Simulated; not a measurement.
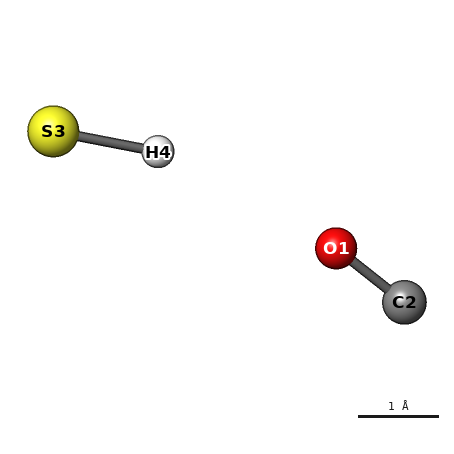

The atoms are numbered. The species has charge −1 and is a spin singlet. The geometry was computed by an optimisation with PBE-D4/def2-SVPD. No frequency run is at hand to confirm it as a minimum.

Give the bond lengths.

| bond | length (Å) |
| --- | --- |
| O1–C2 | 1.144 |
| S3–H4 | 1.363 |

The run behind this (4 atoms in its input) needed 15 s on 2 threads of Arm Neoverse V2. The host was shared, so the time is rough. The program was a development build.
